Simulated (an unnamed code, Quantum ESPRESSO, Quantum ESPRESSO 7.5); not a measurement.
# 1T-ZnCl2, 1 layer: biaxial strain by an ASE script

Wanted: deformation of the bands of 1T-ZnCl2, 1 layer, driven from Python.

Program: Quantum ESPRESSO 7.5. Level of theory: plane-wave DFT, PBE, GBRV ultrasoft pseudopotentials (geometry by the unnamed code with PAW datasets; geometry under PBE). Results are calculated unless marked as measured.

**1. Starting point**

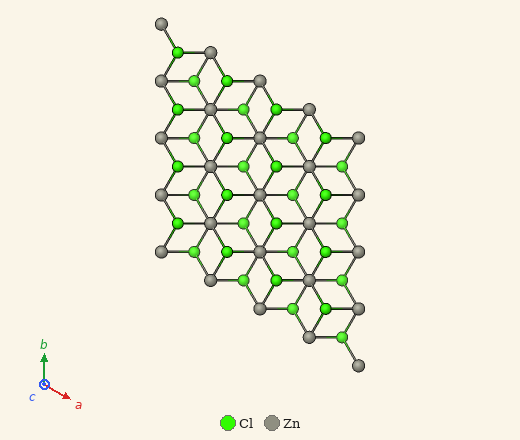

The cell as given, from above (chlorine green, zinc grey). 4×4×1 cells are drawn. Some periodic images of atoms are drawn too.

The cell holds 3 atoms: 2 Cl and 1 Zn. Cell: a = 3.064 Å, b = 3.064 Å, c = 17.612 Å, α = 90.0°, β = 90.0°, γ = 120.0°. It derives from ZnCl2. Vacuum lies along c.

This sheet is a model structure: its symmetry is held, and its stability is not tested here.

**2. Relaxation with the unnamed code**

A relaxation in the unnamed code fixes the structure of this slab for the runs on it.

input.yaml

```yaml
crystal:
  lattice:
    - [3.064394, 0.0, 0.0]
    - [-1.532197, 2.6538430512, 0.0]
    - [0.0, 0.0, 17.6118428776]
  atoms:
    - { symbol: Cl, position: [0.6666666667, 0.3333333333, 0.4258498132] }
    - { symbol: Zn, position: [0.0, 0.0, 0.5] }
    - { symbol: Cl, position: [0.3333333333, 0.6666666667, 0.5741501868] }
kpoints:
  mp_grid: { grid: [12, 12, 1] }
hamiltonian:
  xc: pbe
scf:
  occupations: { method: fermi_dirac, width: 0.05 }
  convergence: { dr2_threshold: 1.0e-08 }
efield:
  axis: 3
  dipole_correction: true
  ramp_position: 0.97
  ramp_width: 0.04
relax:
  f_tol: 0.01
  cell: { fix: [c, alpha, beta] }
output:
  write_potential: true
  write_density: true
  volumetric_format: npy
```

On the command line:

```bash
> dft run input.yaml --threads 2 --pin off --max-ram 4096MiB --backend cpu --events-out ev --progress --plain --runs-dir out
```

Numbers of over 12 decimals in the logs are rounded to 6 here.

What it wrote:

```text
Warning: relax.cell: scf.convergence.dr2_threshold = 1e-8 eV is looser than the 3e-10 eV advised for a relaxation that steers and ends on the stress (1e-10 eV for each atom of the cell: 3). What an SCF threshold leaves in a stress goes as its square root, and in the free energy as the threshold itself, and one threshold admits the most on a small cell: [figures from the program's tests cut] Set scf.convergence.dr2_threshold to 3e-10 eV or tighter. The threshold is an SCF's pass mark: one that does not reach it within its budget of iterations ends unconverged, or closes short of it on a stop that the run arms, and scf.convergence.dr2_threshold's page says what that costs each kind of run
Engine: dft, aarch64-unknown-linux-gnu
Pseudopotentials: kind: paw
Pseudopotential: Cl, paw, valence charge 7, recommended cutoff 420 eV (normal), Cl.paw
Pseudopotential: Zn, paw, valence charge 12, recommended cutoff 420 eV (normal), Zn.paw
Functional definition: PBE
  parameter kappa = 0.804
  parameter beta = 0.066725
  exchange = pbe_x(kappa = kappa, mu = beta*pi^2/3)
  correlation = pbe_c(beta = beta)
Crystal: 3 atoms, lattice volume = 143.227 Å³
Basis set: ecut = 420 eV, 2795 PW (Γ), exchange–correlation on 48×48×240 points (8 copies of the dense FFT grid, shifted against one another)
Bands: 17, of which v1, the nominal top of the filled ones, is band 13 counted from 1 (12 counted from 0)
Symmetry: 6 space group operations
k-points: 19 of 144 (time reversal used)
Non-local potential: Cl, projectors of the file, l = 0: 2, l = 1: 2, l = 2: 2
Non-local potential: Zn, projectors of the file, l = 0: 2, l = 1: 2, l = 2: 3, l = 3: 1
PAW form: soft (Blöchl's): semilocal exchange-correlation on the pseudo side does not see the compensation charge
PAW one-centre angular grid: Cl, 110 points (default); XC on 64 Gauss nodes
PAW one-centre angular grid: Zn, 590 points (default); XC on 64 Gauss nodes
Initial density: superposition of atomic densities (neutral atoms: chi_scale 0, normalization atom), corrected by the library's trained network
Initial wavefunctions: pseudopotential atomic-orbital guess
Functional: x = pbe(κ = 0.804, μ = 0.219515), c = pbe(β = 0.066725)
SCF iter   1: F=—  HF=-5479.040296 eV  |F-HF|=—  |Δ(HF+E_count)|=         —  Δρ=3.46e-3  dr2=2.14e-2  ethr=1.77e-3  p=0.000 e·Å  D=8.87e-5 V/Å  ΔV_dip=-0.00 eV  dr2_dipole=5.16e-9  V_vac-E_F(+/−)=3.76/3.77 eV  ⟨swp⟩=10.3  Hψ=2582  notcnv=0
efield: sawtooth ramp at fractional position 0.9700 (set: `efield.ramp_position`, or a place that a band, a saddle search or an elastic batch's reference lends), width 0.0400; the density the first Hamiltonian is built on has a dipole p = 0.000 e·Å; the dipole correction subtracts the counter field D = 8.87e-5 V/Å, which shifts the + side's vacuum level by -0.00 eV against the − side's; the planar-averaged density in the ramp window peaks in size at 9.4e-6 e/Å³
preconditioner: auto → none  [insulator: Δε(μ)=4.676 eV  Ē_g=13.506 eV  σ=0.050 eV  W_gap=1.00  n_scr=10 (ndim 8)  ℏωp=15.8 eV  f_vac=0.660  D(μ)=0.00/eV (n_scr^D=0)  ε∞_Penn≈2.4]
SCF iter   2: F=—  HF=-5479.037534 eV  |F-HF|=—  |Δ(HF+E_count)|=   2.76e-3  Δρ=2.08e-3  dr2=1.31e-2  ethr=8.24e-5  p=0.000 e·Å  D=3.16e-5 V/Å  ΔV_dip=-0.00 eV  dr2_dipole=1.72e-9  V_vac-E_F(+/−)=4.06/4.06 eV  ⟨swp⟩=3.6  Hψ=957  notcnv=0
SCF iter   3: F=—  HF=-5479.033335 eV  |F-HF|=—  |Δ(HF+E_count)|=   4.20e-3  Δρ=5.88e-4  dr2=3.03e-4  ethr=5.05e-5  p=0.000 e·Å  D=2.16e-5 V/Å  ΔV_dip=-0.00 eV  dr2_dipole=2.67e-10  V_vac-E_F(+/−)=3.95/3.95 eV  ⟨swp⟩=2.0  Hψ=583  notcnv=0
SCF iter   4: F=—  HF=-5479.033456 eV  |F-HF|=—  |Δ(HF+E_count)|=   1.20e-4  Δρ=8.75e-5  dr2=1.72e-5  ethr=1.17e-6  p=0.000 e·Å  D=5.37e-6 V/Å  ΔV_dip=-0.00 eV  dr2_dipole=3.06e-10  V_vac-E_F(+/−)=3.98/3.98 eV  ⟨swp⟩=2.8  Hψ=669  notcnv=0
SCF iter   5: F=—  HF=-5479.033476 eV  |F-HF|=—  |Δ(HF+E_count)|=   2.03e-5  Δρ=5.78e-5  dr2=3.73e-6  ethr=6.61e-8  p=-0.000 e·Å  D=-9.85e-6 V/Å  ΔV_dip=0.00 eV  dr2_dipole=3.48e-10  V_vac-E_F(+/−)=3.99/3.99 eV  ⟨swp⟩=2.1  Hψ=562  notcnv=0
SCF iter   6: F=—  HF=-5479.033492 eV  |F-HF|=—  |Δ(HF+E_count)|=   1.61e-5  Δρ=1.01e-5  dr2=7.45e-8  ethr=1.43e-8  p=0.000 e·Å  D=5.60e-7 V/Å  ΔV_dip=-0.00 eV  dr2_dipole=3.34e-10  V_vac-E_F(+/−)=3.99/3.99 eV  ⟨swp⟩=2.2  Hψ=576  notcnv=0
SCF iter   7: F=—  HF=-5479.033492 eV  |F-HF|=—  |Δ(HF+E_count)|=   3.35e-7  Δρ=2.87e-6  dr2=1.69e-8  ethr=3.85e-11  p=-0.000 e·Å  D=-2.39e-5 V/Å  ΔV_dip=0.00 eV  dr2_dipole=3.60e-9  V_vac-E_F(+/−)=3.99/3.99 eV  ⟨swp⟩=11.1  Hψ=2718  notcnv=0
SCF iter   8: F=—  HF=-5479.033492 eV  |F-HF|=—  |Δ(HF+E_count)|=   3.07e-8  Δρ=2.24e-6  dr2=4.64e-8  ethr=3.85e-11  p=0.000 e·Å  D=3.19e-5 V/Å  ΔV_dip=-0.00 eV  dr2_dipole=1.43e-8  V_vac-E_F(+/−)=3.99/3.99 eV  ⟨swp⟩=10.6  Hψ=2524  notcnv=0  recentre
SCF iter   9: F=-5479.033492 eV  HF=-5479.033492 eV  |F-HF|=7.37e-11  |Δ(HF+E_count)|=   1.07e-8  Δρ=4.81e-7  dr2=1.95e-10  ethr=3.85e-11  p=-0.000 e·Å  D=-6.87e-6 V/Å  ΔV_dip=0.00 eV  dr2_dipole=2.32e-11  V_vac-E_F(+/−)=3.99/3.99 eV  ⟨swp⟩=7.9  Hψ=2511  notcnv=0
SCF 1 converged in 9 iterations: F = -5479.033492 eV  dr2 = 1.95e-10
  greatest PAW one-centre occupation: 0.991 electrons in one spin orbital (limit 2), on the Zn atom at site 1 (counted from 0), in its partial waves of l = 2
relax step   1: F+E_penalty+E_count = -5479.03349230 eV  Δ(F+E_penalty+E_count) = +0.000e0 eV  max|allowed force component| = 3.898e0 eV/Å  Δτ_max = 0.0000 Å  P = +14.814 GPa  Ω = 143.227 Å³  fix = [c, alpha, beta]  reactions: c +11.389 GPa  (9 SCF iters, accepted)
Crystal: 3 atoms, lattice volume = 157.515 Å³
Basis set: ecut = 420 eV, 3155 PW (Γ), exchange–correlation on 48×48×240 points (8 copies of the dense FFT grid, shifted against one another)
Initial density: handed on by an earlier stage of this run
Initial wavefunctions: those handed on with the density
iter 1 solved again at ethr=1.83e-4 eV; its pass at ethr=3.10e-3 eV (dr2=4.76e-2 eV) is discarded
SCF iter   1: F=—  HF=-5480.493722 eV  |F-HF|=—  |Δ(HF+E_count)|=         —  Δρ=4.24e-3  dr2=4.74e-2  ethr=1.83e-4  p=-0.000 e·Å  D=-5.93e-6 V/Å  ΔV_dip=0.00 eV  dr2_dipole=2.77e-11  V_vac-E_F(+/−)=4.33/4.33 eV  ⟨swp⟩=1.2  Hψ=2568  notcnv=0
[...]
relax step   9: F+E_penalty+E_count = -5481.28711431 eV  Δ(F+E_penalty+E_count) = -9.934e-5 eV  max|allowed force component| = 2.389e-4 eV/Å  Δτ_max = 0.0026 Å  P = +0.002 GPa  Ω = 197.753 Å³  energy of the carried Pulay correction = -3.358e-4 eV  fix = [c, alpha, beta]  reactions: c -0.000 GPa  (6 SCF iters, accepted)
Basis set: ecut = 420 eV, 3839 PW (Γ), exchange–correlation on 50×50×240 points (8 copies of the dense FFT grid, shifted against one another)
iter 1 solved again at ethr=1.91e-6 eV; its pass at ethr=3.10e-3 eV (dr2=4.97e-4 eV) is discarded
SCF iter   1: F=—  HF=-5481.285869 eV  |F-HF|=—  |Δ(HF+E_count)|=         —  Δρ=1.00e-4  dr2=4.95e-7  ethr=1.91e-6  p=-0.000 e·Å  D=-6.76e-6 V/Å  ΔV_dip=0.00 eV  dr2_dipole=1.21e-10  V_vac-E_F(+/−)=5.58/5.58 eV  ⟨swp⟩=3.1  Hψ=3099  notcnv=0
efield: sawtooth ramp at fractional position 0.9700 (set: `efield.ramp_position`, or a place that a band, a saddle search or an elastic batch's reference lends), width 0.0400; the density the first Hamiltonian is built on has a dipole p = -0.000 e·Å; the dipole correction subtracts the counter field D = -6.76e-6 V/Å, which shifts the + side's vacuum level by +0.00 eV against the − side's; the planar-averaged density in the ramp window peaks in size at 4.6e-6 e/Å³
eigensolver tolerance schedule: the retry pair's looser diagonalisation over-reported the residual by 1003.22 of it (diagonalisation noise at 1.63 of the residual, at the tolerance the schedule requests for it); recorded, not acted on — ethr = c·dr2/N_el stays at c = 1.0e-1
preconditioner: auto → none  [insulator: Δε(μ)=4.471 eV  Ē_g=12.219 eV  σ=0.050 eV  W_gap=1.00  n_scr=10 (ndim 8)  ℏωp=13.5 eV  f_vac=0.660  D(μ)=0.00/eV (n_scr^D=0)  ε∞_Penn≈2.2]
SCF iter   2: F=—  HF=-5481.286879 eV  |F-HF|=—  |Δ(HF+E_count)|=   1.01e-3  Δρ=5.28e-5  dr2=4.14e-7  ethr=1.91e-9  p=-0.000 e·Å  D=-1.42e-5 V/Å  ΔV_dip=0.00 eV  dr2_dipole=2.10e-10  V_vac-E_F(+/−)=5.58/5.58 eV  ⟨swp⟩=3.2  Hψ=774  notcnv=0
SCF iter   3: F=—  HF=-5481.287295 eV  |F-HF|=—  |Δ(HF+E_count)|=   4.16e-4  Δρ=1.96e-5  dr2=6.39e-8  ethr=1.59e-9  p=-0.000 e·Å  D=-1.94e-6 V/Å  ΔV_dip=0.00 eV  dr2_dipole=7.66e-10  V_vac-E_F(+/−)=5.58/5.58 eV  ⟨swp⟩=2.2  Hψ=557  notcnv=0
SCF iter   4: F=—  HF=-5481.287424 eV  |F-HF|=—  |Δ(HF+E_count)|=   1.30e-4  Δρ=2.65e-6  dr2=9.74e-9  ethr=3.85e-11  p=-0.000 e·Å  D=-1.81e-5 V/Å  ΔV_dip=0.00 eV  dr2_dipole=7.54e-10  V_vac-E_F(+/−)=5.58/5.58 eV  ⟨swp⟩=11.6  Hψ=3009  notcnv=0
iter 5 met the thresholds in force, and the SCF goes on: an eigenvalue changes by 10.40 meV, over its tolerance of 3.16 meV (output.eigenvalues, Limitations)
SCF iter   5: F=-5481.287431 eV  HF=-5481.287428 eV  |F-HF|=2.82e-6  |Δ(HF+E_count)|=   3.28e-6  Δρ=1.39e-6  dr2=1.13e-9  ethr=3.74e-11  p=-0.000 e·Å  D=-6.23e-6 V/Å  ΔV_dip=0.00 eV  dr2_dipole=1.73e-10  V_vac-E_F(+/−)=5.58/5.58 eV  ⟨swp⟩=8.2  Hψ=2441  notcnv=0
iter 6 met the thresholds in force, and the SCF goes on: an eigenvalue changes by 5.09 meV, over its tolerance of 3.16 meV (output.eigenvalues, Limitations)
SCF iter   6: F=-5481.287431 eV  HF=-5481.287430 eV  |F-HF|=9.50e-7  |Δ(HF+E_count)|=   1.87e-6  Δρ=6.54e-7  dr2=4.17e-10  ethr=4.36e-12  p=-0.000 e·Å  D=-1.26e-5 V/Å  ΔV_dip=0.00 eV  dr2_dipole=7.81e-11  V_vac-E_F(+/−)=5.58/5.58 eV  ⟨swp⟩=7.3  Hψ=2290  notcnv=0
Mixer restart at iter 6: flushing history
SCF iter   7: F=-5481.287431 eV  HF=-5481.287431 eV  |F-HF|=4.77e-9  |Δ(HF+E_count)|=   9.51e-7  Δρ=6.17e-7  dr2=3.96e-9  ethr=1.60e-12  p=-0.000 e·Å  D=-6.59e-7 V/Å  ΔV_dip=0.00 eV  dr2_dipole=1.04e-9  V_vac-E_F(+/−)=5.58/5.58 eV  ⟨swp⟩=7.6  Hψ=2400  notcnv=0
SCF 10 converged in 7 iterations: F = -5481.287431 eV  dr2 = 3.96e-9
relax step  10: F+E_penalty+E_count = -5481.28743052 eV  Δ(F+E_penalty+E_count) = -3.162e-4 eV  max|allowed force component| = 3.249e-4 eV/Å  Δτ_max = 0.0000 Å  P = +0.002 GPa  Ω = 197.753 Å³  fix = [c, alpha, beta]  reactions: c -0.001 GPa  stress off target by 3.27e-3 GPa on what of the cell is left free  SCF on the basis re-selected at this cell (its energy is not comparable with the rows above)  (7 SCF iters)
basis re-selected at this cell: Δ(F+E_penalty+E_count) = -3.162e-4 eV, ΔP = -0.000 GPa vs the last step (what re-selecting the basis moved, of the pressure what is left beyond the Pulay correction that the steps carried, after the strain that the cell walked since its last selection, with what the two solves' SCF thresholds leave and, on support functions, any second-order correction that the steps lacked; it is no measure of the basis error at this ecutwfc). The dense FFT grid was sized anew with the basis: this SCF ran on 25×25×120 points, the steps before it on 24×24×120, so part of this shift can come from that change (see relax.cell in the input reference). [rest of the remark cut]
SCF converged after 7 iterations
an eigenvalue changed by more than its tolerance at an iteration that met the thresholds in force, so the SCF went on 2 times, its first undamped step at iteration 6: the last check found none over its tolerance
Free energy (F): -5481.287431 eV
Harris-Foulkes:  -5481.287431 eV  (|F-HF|=4.77e-9)
Internal energy: -5481.287431 eV  (E = F + TS)
E sigma→0 (E₀):  -5481.287431 eV
Fermi energy:    -2.053097 eV
Dipole field:    D = -0.000044 V/Å  (p = -0.000048 e·Å, saw-weighted, corrected)
Work function:   Φ+ = 5.5779 eV   Φ− = 5.5771 eV
Levels:          The Fermi level and band energies are counted from a zero that moves with the ramp; work functions are not
--- Per-component energies (eV) ---
  E_band       = -231.885731
  E_kinetic    = 451.975473
  E_local      = -11989.322717  (includes V_loc(G=0)·N_el)
  E_nonlocal   = 676.594148
  E_hartree    = 5661.123351
  E_xc         = -349.455555
  E_vxc        = -293.530109  (∫ρ·V_xc dr)
  E_paw        = -3151.800638  (= ΣΔE_a)
  E_vpaw       = -399.848028  (= ΣTr[D̂ρ^β])
  E_aug_tail   = -0.000182  (compensation charges beyond the density's cutoff)
  E_efield     = 0.000000  (sawtooth field / dipole correction)
  E_vefield    = 0.000203  (∫n·V_field dr)
  E_ewald      = 3219.598690
  E_smearing   = -0.000000  (= −TS)
  E_closure    = -0.000000  (closes the sum)
  Σ components = -5481.287431   (vs F -5481.287431, Δ=0.00e0)
--- Forces (eV/Å), atoms counted from 1 ---
  atom   1  Cl     0.00000000    -0.00000000     0.00029335
  atom   2  Zn     0.00000000     0.00000000     0.00003389
  atom   3  Cl     0.00000000     0.00000000    -0.00032371
  max |Σ_I F_I| component: 3.54e-6 eV/Å
--- Stress (GPa, compression-positive) ---
        0.003270       0.000000       0.000000
        0.000000       0.003270       0.000000
        0.000000       0.000000      -0.000736
  P = ⅓ Tr σ = 0.0019 GPa (0.019 kbar)
--- Band table (eV; the first three rows and the last of 19) ---
  k-point 0: bands = [... 9 lower, -4.7803, -4.7803, -4.3736, -4.3736, 0.1064, 2.1713, 3.2408, 3.2958]
  k-point 1: bands = [... 9 lower, -4.9951, -4.8772, -4.5469, -4.3646, 0.3298, 2.4529, 3.2852, 3.3884]
  k-point 2: bands = [... 9 lower, -5.1095, -4.9833, -4.9227, -4.3668, 0.7603, 2.9197, 3.4429, 3.6775]
  k-point 18: bands = [... 9 lower, -6.7707, -6.4218, -4.7533, -4.7533, 1.0432, 4.5790, 4.5791, 5.9540]
--- Relaxed structure (8 steps of the walk, 8 accepted, 2 SCFs on fresh bases) ---
  F+E_penalty+E_count = -5481.28743052 eV   max|allowed force component| = 3.249e-4 eV/Å   (the final SCF, on the basis selected at the relaxed cell)
  cell:  # Å, volume = 197.7527 Å³
    - [3.600754, 0, 0]
    - [-1.800377, 3.118345, 0]
    - [0, 0, 17.6118428776]
  atoms:
    - { symbol: Cl, position: [0.666667, 0.333333, 0.422323] }
    - { symbol: Zn, position: [0, 0, 0.499999] }
    - { symbol: Cl, position: [0.333333, 0.666667, 0.577677] }
```

Wall time 29 s (2 threads of Arm Neoverse V2, shared host); peak memory 0.4 GiB.

Relaxation path:

| step | energy less that of the first step (eV) | largest force component (eV/Å) | pressure (GPa) | volume (Å³) |
| --- | --- | --- | --- | --- |
| 1 | 0.0000 | 3.8977 | 14.81 | 143.23 |
| 2 | -1.4490 | 1.5612 | 6.81 | 157.51 |
| 3 | -2.0145 | 0.5843 | 2.88 | 172.68 |
| 4 | -2.2077 | 0.2025 | 0.77 | 188.33 |
| 5 | -2.2245 | 0.0249 | 0.08 | 193.66 |
| 6 | -2.2247 | 0.0018 | -0.01 | 194.44 |
| 7* | -2.2511 | 0.0065 | 0.18 | 194.44 |
| 8 | -2.2535 | 0.0015 | 0.05 | 196.95 |
| 9 | -2.2536 | 0.0002 | 0.00 | 197.75 |
| 10* | -2.2539 | 0.0003 | 0.00 | 197.75 |

Relaxation steps marked * repeat the geometry before them on a plane-wave basis chosen anew for their cell, so energy and pressure can jump there.

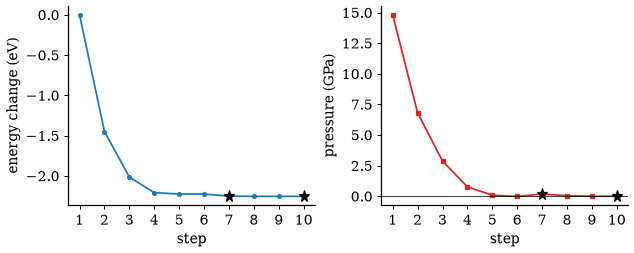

Energy and pressure along the relaxation. Stars mark steps on a basis chosen anew.

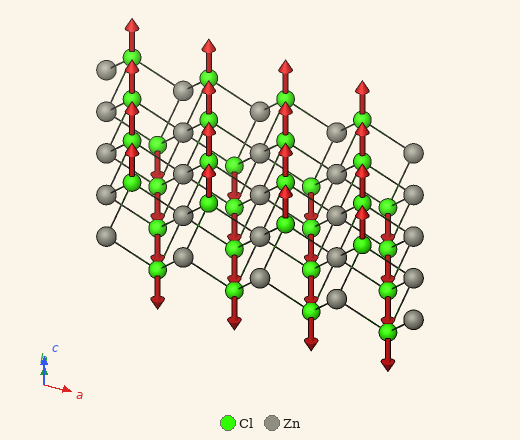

Displacements in the relaxation, exaggerated, measured against the changing cell; the longest in the cell stands for 0.06 Å. 4×4×1 cells are drawn. Some periodic images of atoms are drawn too.

| cell as run | before | after | change |
| --- | --- | --- | --- |
| a (Å) | 3.064 | 3.601 | +17.5 % |
| b (Å) | 3.064 | 3.601 | +17.5 % |

The atoms that moved most (Å, along periodic axes as changes of fractional coordinates times the final cell, across vacuum about the mean position):

| atom | dx | dy | dz | length |
| --- | --- | --- | --- | --- |
| Cl3 | 0.000 | 0.000 | 0.062 | 0.062 |
| Cl1 | 0.000 | 0.000 | -0.062 | 0.062 |

The relaxed structure:

```cif
data_structure
_symmetry_space_group_name_H-M 'P 1'
_symmetry_Int_Tables_number 1
_cell_length_a 3.6008
_cell_length_b 3.6008
_cell_length_c 17.6118
_cell_angle_alpha 90.000
_cell_angle_beta 90.000
_cell_angle_gamma 120.000
_cell_volume 197.75
loop_
_atom_site_label
_atom_site_type_symbol
_atom_site_fract_x
_atom_site_fract_y
_atom_site_fract_z
_atom_site_occupancy
Cl1 Cl 0.66667 0.33333 0.42232 1
Zn2 Zn 0.00000 0.00000 0.50000 1
Cl3 Cl 0.33333 0.66667 0.57768 1
```

This step gave:

* free energy: -5481.2874 eV
* Fermi energy: -2.053 eV
* gap by band count: 4.471 eV
* symmetry operations: 6
* dipole along the normal: -4.84e-5 e·Å
* vacuum level at the upper face over a Fermi level inside the gap: 5.578 eV
* vacuum level at the lower face over a Fermi level inside the gap: 5.577 eV

(Part 1 of 2 ends here.)

[Logs are printed without paths, hosts, clocks, repeated set-up lines and the standing remarks that a program may print on its own settings, such as how far it seeks lower states.]

[Hosts, paths, dates, database ids (printed as entryN), source tags and the programs' standing remarks are cut or masked in the printed files.]

[Maps of the electrostatic potential energy from the unnamed code leave out the sawtooth potential of an applied field or a dipole correction, so their vacuum need not be flat; planar profiles and work functions include it.]
